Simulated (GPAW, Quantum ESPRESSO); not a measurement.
**Sn K-edge XANES of SnO2 (Cassiterite, P4_2/mnm)**

Do two independent programs agree on the Sn K edge of SnO2 (Cassiterite, P4_2/mnm)? The same cell and functional are run with XSpectra and with GPAW.

Program: Quantum ESPRESSO 7.5. Level of theory: core-hole supercells, plane-wave PAW PBE (first program; GPAW 26.7.0 follows as the second). Results are calculated unless marked as measured.

## 1. The structure

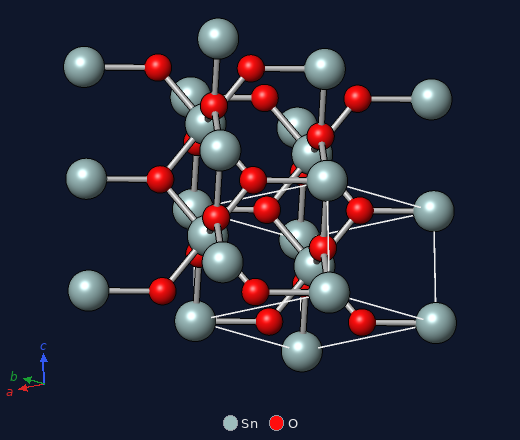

The starting structure, seen from a free direction (tin teal, oxygen red). 1×2×2 cells are drawn. Some periodic images of atoms are drawn too.

## 2. The field without a hole (Quantum ESPRESSO)

A plain self-consistent run shows whether there is a gap, which decides the set-up of the core-hole run.

scf.in

```
&control
   calculation='scf', prefix='x', pseudo_dir='../pp', outdir='tmp', tprnfor=.true.
/
&system
   ibrav=0, nat=6, ntyp=3, nbnd=32
   ecutwfc=48, ecutrho=360
   occupations='smearing', smearing='mv', degauss=0.015
/
&electrons
   conv_thr=6.0e-08, electron_maxstep=120
   mixing_beta=0.5
/
ATOMIC_SPECIES
Sn3 1.0 Sn.pbe-dn-kjpaw.UPF
Sn 1.0 Sn.pbe-dn-kjpaw.UPF
O 1.0 O.pbe-n-kjpaw.UPF
CELL_PARAMETERS angstrom
  4.73800000 0.00000000 0.00000000
  0.00000000 4.73800000 0.00000000
  0.00000000 0.00000000 3.18650000
ATOMIC_POSITIONS crystal
Sn3  0.50000000 0.50000000 0.50000000
Sn   0.00000000 0.00000000 0.00000000
O    0.80710000 0.19290000 0.50000000
O    0.69290000 0.69290000 0.00000000
O    0.19290000 0.80710000 0.50000000
O    0.30710000 0.30710000 0.00000000
K_POINTS automatic
6 6 8 0 0 0
```

Sn.pbe-dn-kjpaw.ld1.in

```
&input
   title='Sn', zed=50., rel=1, iswitch=3, dft='PBE',
   config='[Kr] 5s2 5p2 4d10'
/
&inputp
   file_pseudopw='Sn.pbe-dn-kjpaw.UPF', author='',
   lpaw=.true.,
   pseudotype=3,
   lloc=-1,
   rcloc=1.9,
   which_augfun='PSQ',
   rmatch_augfun_nc=.true.,
   nlcc=.true.,
   new_core_ps=.true.,
   rcore=1.2,
   tm=.true.,
   lgipaw_reconstruction=.true., use_paw_as_gipaw=.true.
/
6
5S  1  0  2.00  0.00  1.80  2.00  0.0
5S  1  0  0.00  3.00  1.80  2.00  0.0
5P  2  1  2.00  0.00  2.00  2.30  0.0
5P  2  1  0.00  6.00  2.00  2.30  0.0
4D  3  2 10.00  0.00  1.30  1.60  0.0
4D  3  2  0.00  4.50  1.30  1.60  0.0
```

O.pbe-n-kjpaw.ld1.in

```
&input
   title='O', zed=8., rel=1, iswitch=3, dft='PBE',
   config='[He] 2s2 2p4'
/
&inputp
   file_pseudopw='O.pbe-n-kjpaw.UPF', author='',
   lpaw=.true.,
   pseudotype=3,
   lloc=-1,
   rcloc=1.1,
   which_augfun='PSQ',
   rmatch_augfun_nc=.true.,
   nlcc=.true.,
   new_core_ps=.true.,
   rcore=0.7,
   tm=.true.,
   lgipaw_reconstruction=.true., use_paw_as_gipaw=.true.
/
4
2S  1  0  2.00  0.00  1.00  1.30  0.0
2S  1  0  0.00  1.00  1.00  1.30  0.0
2P  2  1  4.00  0.00  0.90  1.35  0.0
2P  2  1  0.00  0.05  0.90  1.35  0.0
```

Started as:

```
$ OMP_NUM_THREADS=1 mpirun --oversubscribe --bind-to none -np 4 pw.x -nk 4 -in scf.in > scf.out
```

Output:

```text
     [... banner and references ...]
using ibrav=0 with symmetry is DISCOURAGED, use correct ibrav instead

     G-vector sticks info
     --------------------

     Using Slab Decomposition

     bravais-lattice index     =            0
     lattice parameter (alat)  =       8.9535  a.u.
     unit-cell volume          =     482.7259 (a.u.)^3
     number of atoms/cell      =            6
     number of atomic types    =            3
     number of electrons       =        52.00
     number of Kohn-Sham states=           32
     kinetic-energy cutoff     =      48.0000  Ry
     charge density cutoff     =     360.0000  Ry
     scf convergence threshold =      6.0E-08
     mixing beta               =       0.5000
     number of iterations used =            8  plain     mixing
     Exchange-correlation= SLA  PW   PBX  PBC
                           (   1   4   3   4   0   0   0)

     celldm(1)=   8.953522  celldm(2)=   0.000000  celldm(3)=   0.000000
     celldm(4)=   0.000000  celldm(5)=   0.000000  celldm(6)=   0.000000

     crystal axes: (cart. coord. in units of alat)
               a(1) = (   1.000000   0.000000   0.000000 )
               a(2) = (   0.000000   1.000000   0.000000 )
               a(3) = (   0.000000   0.000000   0.672541 )

     reciprocal axes: (cart. coord. in units 2 pi/alat)
               b(1) = (  1.000000  0.000000  0.000000 )
               b(2) = (  0.000000  1.000000  0.000000 )
               b(3) = (  0.000000  0.000000  1.486898 )

     PseudoPot. #1 for Sn:     Pseudo is Projector augmented-wave + core cor, Zval = 14.0

     PseudoPot. #2 for Sn:     Pseudo is Projector augmented-wave + core cor, Zval = 14.0

     ../pp/O.pbe-n-kjpaw.UPF
     Pseudo is Projector augmented-wave + core cor, Zval =  6.0
     Shape of augmentation charge: PSQ
     Using radial grid of 1095 points,  4 beta functions with:
                l(1) =   0
                l(2) =   0
                l(3) =   1
                l(4) =   1
     Q(r) pseudized with 0 coefficients

     atomic species   valence    mass     pseudopotential
     Sn3              14.00     1.00000     Sn( 1.00)
     Sn               14.00     1.00000     Sn( 1.00)
     O                 6.00     1.00000     O ( 1.00)

      8 Sym. Ops., with inversion, found

   Cartesian axes

     site n.     atom                  positions (alat units)
         1        Sn3    tau(   1) = (   0.5000000   0.5000000   0.3362706  )
         2        Sn     tau(   2) = (   0.0000000   0.0000000   0.0000000  )
         3        O      tau(   3) = (   0.8071000   0.1929000   0.3362706  )
         4        O      tau(   4) = (   0.6929000   0.6929000   0.0000000  )
         5        O      tau(   5) = (   0.1929000   0.8071000   0.3362706  )
         6        O      tau(   6) = (   0.3071000   0.3071000   0.0000000  )

     number of k points=    65  Marzari-Vanderbilt smearing, width (Ry)=  0.0150
                       cart. coord. in units 2pi/alat
        k(    1) = (   0.0000000   0.0000000   0.0000000), wk =   0.0069444
        k(    2) = (   0.0000000   0.0000000   0.1858622), wk =   0.0138889
        k(    3) = (   0.0000000   0.0000000   0.3717245), wk =   0.0138889
        k(    4) = (   0.0000000   0.0000000   0.5575867), wk =   0.0138889
        k(    5) = (   0.0000000   0.0000000  -0.7434489), wk =   0.0069444
[...]
k(   63) = (  -0.3333333   0.3333333  -0.3717245), wk =   0.0277778
        k(   64) = (  -0.3333333   0.3333333  -0.5575867), wk =   0.0277778
        k(   65) = (  -0.3333333   0.3333333   0.7434489), wk =   0.0138889

     Dense  grid:    55669 G-vectors     FFT dimensions: (  60,  60,  40)

     Smooth grid:    21627 G-vectors     FFT dimensions: (  40,  40,  27)

     Initial potential from superposition of free atoms

     starting charge      51.9972, renormalised to      52.0000
     Starting wfcs are   34 randomized atomic wfcs
[...]
k = 0.0000-0.5000-0.7434 (  2720 PWs)   bands (ev):

[...]
k = 0.1667 0.1667-0.7434 (  2698 PWs)   bands (ev):

[...]
k = 0.1667 0.3333-0.7434 (  2716 PWs)   bands (ev):

[...]
k = 0.1667-0.5000 0.0000 (  2712 PWs)   bands (ev):

[...]
k = 0.1667-0.5000-0.7434 (  2712 PWs)   bands (ev):

[...]
k = 0.3333 0.3333 0.1859 (  2723 PWs)   bands (ev):

[...]
k = 0.3333 0.3333 0.3717 (  2719 PWs)   bands (ev):

[...]
k = 0.3333 0.3333 0.5576 (  2701 PWs)   bands (ev):

[...]
k = 0.3333 0.3333-0.7434 (  2700 PWs)   bands (ev):

[...]
k = 0.3333-0.5000 0.1859 (  2738 PWs)   bands (ev):

[...]
k = 0.3333-0.5000 0.3717 (  2716 PWs)   bands (ev):

[...]
k = 0.3333-0.5000 0.5576 (  2702 PWs)   bands (ev):

[...]
k = 0.3333-0.5000-0.7434 (  2700 PWs)   bands (ev):

[...]
k =-0.5000-0.5000 0.0000 (  2692 PWs)   bands (ev):

[...]
k =-0.5000-0.5000 0.1859 (  2740 PWs)   bands (ev):

[...]
k =-0.5000-0.5000 0.3717 (  2712 PWs)   bands (ev):

[...]
k =-0.5000-0.5000 0.5576 (  2700 PWs)   bands (ev):

[...]
k =-0.5000-0.5000-0.7434 (  2672 PWs)   bands (ev):

[...]
k =-0.1667 0.1667 0.0000 (  2712 PWs)   bands (ev):

[...]
k =-0.1667 0.1667-0.1859 (  2711 PWs)   bands (ev):

[...]
k =-0.1667 0.1667-0.3717 (  2706 PWs)   bands (ev):

[...]
k =-0.1667 0.1667-0.5576 (  2701 PWs)   bands (ev):

[...]
k =-0.1667 0.1667 0.7434 (  2698 PWs)   bands (ev):

[...]
k =-0.1667 0.3333 0.0000 (  2722 PWs)   bands (ev):

[...]
k =-0.1667 0.3333-0.1859 (  2712 PWs)   bands (ev):

[...]
k =-0.1667 0.3333-0.3717 (  2712 PWs)   bands (ev):

[...]
k =-0.1667 0.3333-0.5576 (  2706 PWs)   bands (ev):

[...]
k =-0.1667 0.3333 0.7434 (  2716 PWs)   bands (ev):

[...]
k =-0.3333 0.3333 0.0000 (  2736 PWs)   bands (ev):

[...]
k =-0.3333 0.3333-0.1859 (  2723 PWs)   bands (ev):

[...]
k =-0.3333 0.3333-0.3717 (  2719 PWs)   bands (ev):

[...]
k =-0.3333 0.3333-0.5576 (  2701 PWs)   bands (ev):

[...]
k =-0.3333 0.3333 0.7434 (  2700 PWs)   bands (ev):

[...]
-10.2462 -10.2438  -7.7830  -7.4908  -6.0205  -5.8220   1.7802   2.1495
     4.7523   4.7578   5.1192   6.9979   7.0774   8.4696   8.5204   8.5815
     8.5932   8.7052  14.9687  15.2118  18.0191  19.0748  20.2786  20.7333

     the Fermi energy is    10.3901 ev

!    total energy              =   -1050.87714239 Ry
     total all-electron energy =    -25311.520281 Ry
     estimated scf accuracy    <          1.5E-09 Ry
     smearing contrib. (-TS)   =       0.00000001 Ry
     internal energy E=F+TS    =   -1050.87714240 Ry

     The total energy is F=E-TS. E is the sum of the following terms:
     one-electron contribution =    -120.85160797 Ry
     hartree contribution      =     104.58447561 Ry
     xc contribution           =    -126.87458649 Ry
     ewald contribution        =    -307.43393528 Ry
     one-center paw contrib.   =    -600.30148826 Ry

     convergence has been achieved in  14 iterations

     Forces acting on atoms (cartesian axes, Ry/au):

     atom    1 type  1   force =     0.00000000    0.00000000    0.00000000
     atom    2 type  2   force =     0.00000000    0.00000000    0.00000000
     atom    3 type  3   force =    -0.00834968    0.00834968    0.00000000
     atom    4 type  3   force =     0.00834936    0.00834936    0.00000000
     atom    5 type  3   force =     0.00834968   -0.00834968    0.00000000
     atom    6 type  3   force =    -0.00834936   -0.00834936    0.00000000

     Total force =     0.023616     Total SCF correction =     0.000014

     XML data file, charge density, pseudopotentials, collected wavefunctions

=------------------------------------------------------------------------------=
   JOB DONE.
=------------------------------------------------------------------------------=
```

Elapsed: 2.7 min, on 4 MPI ranks of Intel Xeon at 2.50GHz (Skylake/Cascade Lake), shared host; peak memory 0.15 GiB.

Absorbing atoms carry a label of their own (element plus a letter or digit), as the spectrum program needs them as separate species.

The mesh shows a gap of 1.25 eV, so the hole is first treated in a charged cell, without the excited electron.

## 3. Spectrum without a core hole, Sn atom 1 (Quantum ESPRESSO)

Without a hole the spectrum is the empty density of states of the right symmetry on the absorber, weighted by matrix elements. It needs only the small cell and serves as the baseline.

The absorber has 6 O at 2.05 Å (distorted octahedral, site symmetry mmm).

xspectra.in

```
&input_xspectra
   calculation='xanes_dipole', edge='K'
   prefix='x', outdir='tmp', xiabs=1, xe0=10.2523
   xonly_plot=.false., x_save_file='xanes.sav'
   xniter=3000, xcheck_conv=20, xerror=0.005
   xcoordcrys=.false., xepsilon(1)=1, xepsilon(2)=0, xepsilon(3)=0
/
&plot
   xnepoint=501, xemin=-10, xemax=70, terminator=.true., cut_occ_states=.true.
   xgamma=0.4
/
&pseudos
   filecore='../Sn.wfc'
/
&cut_occ
   cut_desmooth=0.1, cut_stepl=0.05, cut_stepu=0.05, cut_ierror=1e-5
/
4 4 6 0 0 0
```

Started as:

```
$ OMP_NUM_THREADS=1 mpirun --oversubscribe --bind-to none -np 4 xspectra.x -nk 4 -in xspectra.in > xspectra.out
```

Output:

```text
     [... banner and references ...]
Reading input_file

     calculation: xanes_dipole

     xepsilon  [cartesian coordinates]:   1.000000   0.000000   0.000000

     xonly_plot: FALSE
        => complete calculation: Lanczos + spectrum plot

     filecore (core-wavefunction file): ../Sn.wfc

     main plot parameters:
        cut_occ_states: TRUE
        gamma_mode:  constant
        -> using xgamma [eV]:  0.40
        xemin [eV]: -10.00
        xemax [eV]:  70.00
        xnepoint:  501
        xe0 [eV]:  10.252300 (energy zero read in input file)

[...]
x_save_file name:
     ->  xanes.sav
     x_save_file version:  2

     ... End STEP 1 ...

     ... Begin STEP 2 ...

     The spectrum is calculated using the following parameters:
        xe0 [eV]:   10.2523
        the occupied states are elimintate from the spectrum
        xemin [eV]: -10.00
        xemax [eV]:  70.00
        xnepoint:  501
        constant broadening parameter [eV]:    0.400
        Core level energy [eV]: -0.2920E+05
         (from electron binding energy of neutral atoms in X-ray data booklet)

     Cross-section successfully written in xanes.dat

     ... End STEP 2 ...

                                END JOB XSpectra
```

The job ended after 1.9 min (4 MPI ranks; peak memory 0.12 GiB; 6 min of CPU time).

The core hole lives too briefly for so narrow a line (tabulated full width 8.5 eV). The run keeps xgamma small, and the tables are broadened afterwards: Lorentzian half width 4.25 eV (not a setting of the program: the run's 0.4 eV curve was folded afterwards with a further Lorentzian).

The Sn K spectrum, Sn atom 1, no core hole (energy from the lowest empty level; intensity scaled to a mean of 1 over the first 20 eV; folded afterwards to Lorentzian half width 4.25 eV; the points at xe0, where the cut of filled states can leave a spike, are interpolated; polarised curves are means over the symmetry-equivalent atoms):

```tsv
E (eV)	isotropic	ε ⊥ c	ε ∥ c
-2.0	0.23	0.24	0.22
-0.5	0.29	0.30	0.27
1.0	0.37	0.39	0.34
2.5	0.49	0.51	0.44
4.0	0.64	0.68	0.57
5.5	0.84	0.89	0.74
7.0	1.05	1.10	0.96
8.5	1.24	1.26	1.20
10.0	1.37	1.34	1.42
11.5	1.38	1.32	1.51
13.0	1.31	1.24	1.45
14.5	1.21	1.16	1.32
16.0	1.13	1.09	1.21
17.5	1.07	1.03	1.13
19.0	1.01	0.99	1.07
20.5	0.96	0.94	1.01
22.0	0.93	0.91	0.96
23.5	0.92	0.91	0.93
25.0	0.92	0.92	0.91
26.5	0.92	0.93	0.90
28.0	0.90	0.91	0.87
29.5	0.86	0.88	0.81
31.0	0.82	0.85	0.75
```

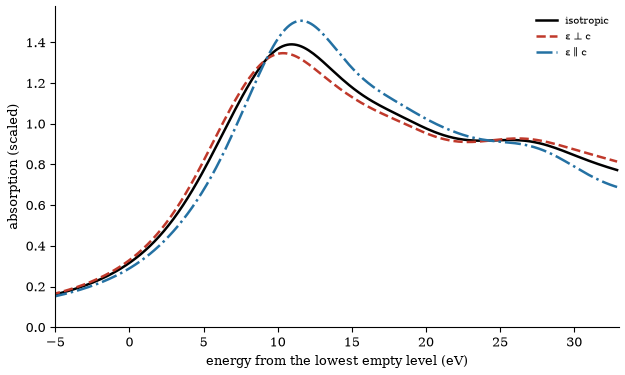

The Sn K edge, Sn atom 1, no core hole: main maxima at 11.0 eV.

Main maxima below 30 eV (height): 11.0 eV (1.39). A K edge sees empty p states on the absorber.

## 4. Reference energy of the supercell (Quantum ESPRESSO)

The photon energy needs a difference of total energies, so the cell and mesh of the coming hole run are first run without a hole.

scf.in

```
&control
   calculation='scf', prefix='x', pseudo_dir='../pp', outdir='tmp', tprnfor=.true.
/
&system
   ibrav=0, nat=12, ntyp=2, nbnd=56
   ecutwfc=48, ecutrho=360
   occupations='fixed'
/
&electrons
   conv_thr=1.2e-07, electron_maxstep=120
   mixing_beta=0.5
/
ATOMIC_SPECIES
Sn 1.0 Sn.pbe-dn-kjpaw.UPF
O 1.0 O.pbe-n-kjpaw.UPF
CELL_PARAMETERS angstrom
  4.73800000 0.00000000 3.18650000
  0.00000000 4.73800000 3.18650000
  0.00000000 -4.73800000 3.18650000
ATOMIC_POSITIONS crystal
Sn   0.50000000 0.25000000 0.75000000
Sn   0.50000000 0.75000000 0.25000000
Sn   0.00000000 0.00000000 0.00000000
Sn   0.00000000 0.50000000 0.50000000
O    0.80710000 0.94290000 0.75000000
O    0.80710000 0.44290000 0.25000000
O    0.69290000 0.00000000 0.30710000
O    0.69290000 0.50000000 0.80710000
O    0.19290000 0.55710000 0.75000000
O    0.19290000 0.05710000 0.25000000
O    0.30710000 0.00000000 0.69290000
O    0.30710000 0.50000000 0.19290000
K_POINTS automatic
4 4 4 0 0 0
```

Started as:

```
$ OMP_NUM_THREADS=1 mpirun --oversubscribe --bind-to none -np 4 pw.x -nk 4 -in scf.in > scf.out
```

Output:

```text
     [... banner and references ...]
[banner, memory and clock lines left out]
Found identity + (  0.0000  0.5000  0.5000) symmetry
     This is a supercell, fractional translations are disabled
     using ibrav=0 with symmetry is DISCOURAGED, use correct ibrav instead

     G-vector sticks info

     bravais-lattice index     =            0
     lattice parameter (alat)  =      10.7901  a.u.
     unit-cell volume          =     965.4519 (a.u.)^3
     number of atoms/cell      =           12
[...]
Forces acting on atoms (cartesian axes, Ry/au):

     atom    1 type  1   force =    -0.00000000    0.00000000   -0.00000202
     atom    2 type  1   force =     0.00000000   -0.00000000    0.00000202
     atom    3 type  1   force =     0.00000000    0.00000000    0.00000000
[...]
atom   11 type  2   force =    -0.00834415   -0.00834415    0.00000000
     atom   12 type  2   force =    -0.00834456   -0.00834456   -0.00000000

     Total force =     0.033377     Total SCF correction =     0.000033

     XML data file, charge density, pseudopotentials, collected wavefunctions
[key lines of the parts left out:]
!    total energy              =   -2101.75420519 Ry
convergence has been achieved in  15 iterations
```

It took 3.6 min on 4 MPI ranks; peak memory 0.24 GiB; 12 min of CPU time.

Reference energy: -688761.554 eV with the cores included.

## 5. The atom with a core hole (Quantum ESPRESSO)

The final state has one core electron fewer, so a PAW data set is made for an atom with that hole.

Sn.pbe-dn-kjpaw-1sch.ld1.in

```
&input
   title='Sn', zed=50., rel=1, iswitch=3, dft='PBE',
   config='1s1 2s2 2p6 3s2 3p6 3d10 4s2 4p6 5s2 5p3 4d10'
/
&inputp
   file_pseudopw='Sn.pbe-dn-kjpaw-1sch.UPF', author='',
   lpaw=.true.,
   pseudotype=3,
   lloc=-1,
   rcloc=1.9,
   which_augfun='PSQ',
   rmatch_augfun_nc=.true.,
   nlcc=.true.,
   new_core_ps=.true.,
   rcore=1.2,
   tm=.true.,
   zval=15,
   lgipaw_reconstruction=.true., use_paw_as_gipaw=.true.
/
6
5S  1  0  2.00  0.00  1.80  2.00  0.0
5S  1  0  0.00  3.00  1.80  2.00  0.0
5P  2  1  3.00  0.00  2.00  2.30  0.0
5P  2  1  0.00  6.00  2.00  2.30  0.0
4D  3  2  10.00  0.00  1.30  1.60  0.0
4D  3  2  0.00  4.50  1.30  1.60  0.0
```

Started as:

```
$ ld1.x < Sn.pbe-dn-kjpaw-1sch.ld1.in > Sn.pbe-dn-kjpaw-1sch.ld1.out
```

Output:

```text
     [... banner and references ...]
PAW data will be used for GIPAW calculation
     --------------------------- All-electron run ----------------------------

     Sn
     scalar relativistic calculation

     atomic number is 50.00
     dft =PBE   lsd =0 sic =0 latt =0  beta=0.20 tr2=1.0E-14
     Exchange-correlation= PBE
                           (   1   4   3   4   0   0   0)
     mesh =1243 r(mesh) = 100.78374 a.u. xmin = -7.00 dx = 0.01250
     1 Ry =  13.60569312 eV, c = 137.03599908

     n l     nl                  e(Ry)          e(Ha)          e(eV)
     1 0     1S 1( 1.00)     -2180.9925     -1090.4963    -29673.9148
     2 0     2S 1( 2.00)      -334.6967      -167.3484     -4553.7811
     2 1     2P 1( 6.00)      -303.7231      -151.8616     -4132.3634
[...]
3 2     3D 1(10.00)       -38.0111       -19.0055      -517.1672
[...]
4 2     4D 1(10.00)        -2.4814        -1.2407       -33.7611

     final scf error:  2.8E-15 reached in  32 iterations

     Etot =  -10198.979280 Ry,   -5099.489640 Ha, -138764.182253 eV

     Ekin =   10573.698347 Ry,    5286.849173 Ha,  143862.494880 eV
     Encl =  -25157.614956 Ry,  -12578.807478 Ha, -342286.788793 eV
     Eh   =    4681.399353 Ry,    2340.699676 Ha,   63693.682983 eV
     Exc  =    -296.462024 Ry,    -148.231012 Ha,   -4033.571323 eV

     normalization and overlap integrals

     s(1S/1S) =  1.000000  <r> =   0.0289  <r2> =    0.0011  r(max) =   0.0188
     s(1S/2S) = -0.013492
     s(1S/3S) = -0.005665
     s(1S/4S) = -0.002541
[...]
s(2S/2S) =  1.000000  <r> =   0.1237  <r2> =    0.0180  r(max) =   0.1041
[...]
s(2P/2P) =  1.000000  <r> =   0.1074  <r2> =    0.0141  r(max) =   0.0832
[...]
Encl =  -25157.614956 Ry,  -12578.807478 Ha, -342286.788793 eV
     Eh   =    4681.399353 Ry,    2340.699676 Ha,   63693.682983 eV
     Exc  =    -296.462024 Ry,    -148.231012 Ha,   -4033.571323 eV

     normalization and overlap integrals

[...]
s(3S/5S) = -0.000332
[...]
s(3P/5P) = -0.000223
     s(3D/3D) =  1.000000  <r> =   0.3052  <r2> =    0.1104  r(max) =   0.2436
     s(3D/4D) = -0.000573
     s(4S/4S) =  1.000000  <r> =   0.7959  <r2> =    0.7164  r(max) =   0.7229
     s(4S/5S) = -0.000207
     s(4P/4P) =  1.000000  <r> =   0.8532  <r2> =    0.8309  r(max) =   0.7599
     s(4P/5P) = -0.000138
     s(5S/5S) =  1.000000  <r> =   2.2435  <r2> =    5.7341  r(max) =   1.9165
     s(5P/5P) =  1.000000  <r> =   2.9180  <r2> =    9.9268  r(max) =   2.3408
     s(4D/4D) =  1.000000  <r> =   1.0285  <r2> =    1.2503  r(max) =   0.8504

     ------------------------ End of All-electron run ------------------------

     ---------------------- Testing the pseudopotential ----------------------

     Sn
     scalar relativistic calculation

     atomic number is 50.00   valence charge is 15.00
     dft = SLA  PW   PBX  PBC   lsd =0 sic =0 latt =0  beta=0.20 tr2=1.0E-14
     mesh =1243 r(mesh) = 100.78374 xmin = -7.00 dx = 0.01250

     n l     nl             e AE (Ry)        e PS (Ry)    De AE-PS (Ry)
     1 0     5S   1( 2.00)       -0.92874       -0.92875        0.00000
     2 1     5P   1( 3.00)       -0.35640       -0.35640        0.00000
     3 2     4D   1(10.00)       -2.48140       -2.48140        0.00000

     eps = 5.6E-15  iter =  3

     Etot =  -10198.979280 Ry,   -5099.489640 Ha, -138764.182253 eV
     Etotps =  -431.942062 Ry,    -215.971031 Ha,   -5876.871145 eV

     Ekin =     295.005785 Ry,     147.502892 Ha,    4013.758174 eV
     Encl =    -570.925597 Ry,    -285.462799 Ha,   -7767.838470 eV
     Ehrt =     140.439769 Ry,      70.219885 Ha,    1910.780405 eV
     Ecxc =    -296.462019 Ry,    -148.231010 Ha,   -4033.571253 eV
     (Ecc =     -24.064214 Ry,     -12.032107 Ha,    -327.410309 eV)

     ---------------------- End of pseudopotential test ----------------------
```

Run time: 1.5 s. Hardware: 1 MPI rank; peak memory 0.13 GiB.

Removing the core electron and adding it to the valence shell costs the free atom 29326.1 eV.

[end of part 1 of 4]

[Banner, clock and machine lines of the logs are left out without a mark of their own.]

[Logs are printed without paths, hosts, clocks, repeated set-up lines and the standing remarks that a program may print on its own settings, such as how far it seeks lower states.]

[Hosts, paths, dates, database ids (printed as entryN), source tags and the programs' standing remarks are cut or masked in the printed files.]

[Lists of maxima count a maximum above −3 eV only where it reaches 4 % of the highest in the window and stands out from its surroundings by 2 % of it (1.5 % where it reaches 55 %); shoulders and weaker maxima are passed over, and of the rest the first, up to two pre-edge ones and the few strongest are named.]
